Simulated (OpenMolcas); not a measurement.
# RPBE/cc-pVDZ run of S2F2 (Difluorodisulfane)

Aim: the vertical electron affinity of S2F2 (Difluorodisulfane) at RPBE/cc-pVDZ, from 2 runs. 

The results are computed with OpenMolcas 26.06.

### 1 The structure to begin with

S2F2 has 4 atoms, charge 0, and is taken as a singlet. As SMILES, `FSSF`. Geometry: relaxed at PBE0-D4/def2-TZVP.

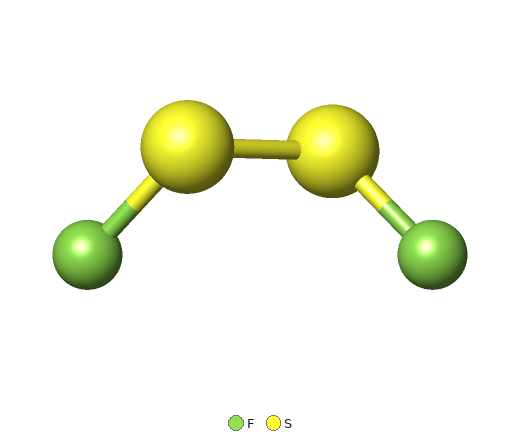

Viewed from a chosen angle; fluorine green, sulfur yellow.

### 2 The energy at RPBE/cc-pVDZ

geom.xyz

```xyz
4

F     -1.783750    -0.199930    -0.621590
S     -0.467670     0.764150    -0.632370
S      1.044990    -0.276390    -0.184720
F      1.206410    -0.287820     1.438680
```

job.inp

```
>>> EXPORT MOLCAS_PRINT=2

&gateway
 baslib
 $CurrDir
 coord
 geom.xyz
 basis
 cc-pVDZ
 group
 NoSym

&seward

&scf
 ksdft
 2
 1.0 GGA_X_RPBE
 1.0 GGA_C_PBE
 prorbitals
 1 1
```

The basis set cc-pVDZ is read from a file made from the Basis Set Exchange's data (not shown).

Launch:

```console
$ export MOLCAS_MEM=1860
$ pymolcas job.inp > job.log
```

Standard output:

```text
--- Start Module: gateway ---
[...]
--- Stop Module: gateway /rc=_RC_ALL_IS_WELL_ ---
--- Start Module: seward ---
[...]
      Basis functions           64
--- Stop Module: seward /rc=_RC_ALL_IS_WELL_ ---
--- Start Module: scf ---
[...]
       Convergence after  14 Iterations
[...]
::    Total KS-DFT energy                            -995.9312542206
[...]
      Total spin, S                                     0.0000000000
[...]
      Total electronic charge=   50.000000
      Total            charge=   -0.000000
[...]
      Dipole Moment (debye):
      Origin of the operator (angstrom)=    0.0735    0.0621   -0.1040
                   X=  6.9162E-01               Y=  5.8428E-01               Z= -9.7879E-01           Total=  1.3333E+00
      Quadrupole Moment (debye*angstrom):
[...]
--- Stop Module: scf /rc=_RC_ALL_IS_WELL_ ---
[...]
```

Run time: 4.5 s. Hardware: 1 thread of Arm Neoverse V2, shared host; peak memory 0.4 GiB.

### 3 The doublet anion

geom.xyz is that of step 2.

job.input

```
&GATEWAY
 BASLIB = $CurrDir
 COORD = geom.xyz
 BASIS = cc-pVDZ
 GROUP = NoSym

&SEWARD

&SCF
 UHF
 CHARGE = -1
 SPIN = 2
 KSDFT = 2
 1.0 GGA_X_RPBE
 1.0 GGA_C_PBE
 PRORBITALS = 1 1
```

The basis set cc-pVDZ is read from a file made from the Basis Set Exchange's data (not shown).

Launch:

```console
$ export MOLCAS_MEM=1860
$ pymolcas job.input > job.log
```

Standard output:

```text
--- Start Module: gateway ---
[...]
--- Stop Module: gateway /rc=_RC_ALL_IS_WELL_ ---
--- Start Module: seward ---
[...]
      Basis functions           64
--- Stop Module: seward /rc=_RC_ALL_IS_WELL_ ---
--- Start Module: scf ---
[...]
       Convergence after  32 Iterations
[...]
::    Total KS-DFT energy                            -995.8788999716
[...]
      Total spin, S                                     0.5017209456
[...]
      Total electronic charge=   51.000000
      Total            charge=   -1.000000
[...]
      Dipole Moment (debye):
      Origin of the operator (angstrom)=    0.0735    0.0621   -0.1040
                   X=  2.2521E-01               Y=  1.9017E-01               Z= -3.1859E-01           Total=  4.3404E-01
      Center of Charge (angstrom)
[...]
--- Stop Module: scf /rc=_RC_ALL_IS_WELL_ ---
[...]
```

Run time: 10 s. Hardware: 1 thread of Arm Neoverse V2, shared host; peak memory 0.4 GiB.

### 4 Summary of results

Level: RPBE/cc-pVDZ.

| quantity | value |
| --- | --- |
| singlet S2F2: total energy | -995.93125 Eh |
| singlet S2F2: dipole moment | 1.33 D |
| singlet S2F2: HOMO energy | -6.72 eV |
| singlet S2F2: LUMO energy | -2.05 eV |
| singlet S2F2: HOMO–LUMO gap | 4.66 eV |
| doublet anion: total energy | -995.87890 Eh |
| doublet anion: HOMO energy (highest over α and β) | 4.89 eV |
| doublet anion: LUMO energy (lowest over α and β) | 4.96 eV |
| doublet anion: ⟨S²⟩ | 0.753 |
| vertical electron affinity (to the doublet anion) | -1.425 eV |

What this shows: The anion lies 1.42 eV (33 kcal/mol) above the neutral: the electron isn't bound at this level, and such a value depends on the basis. Without diffuse functions anions come out too high. The HOMO (doublet anion) lies at positive energy, 4.89 eV, as semi-local functionals often give for anions; only total energies tell whether the electron is bound.
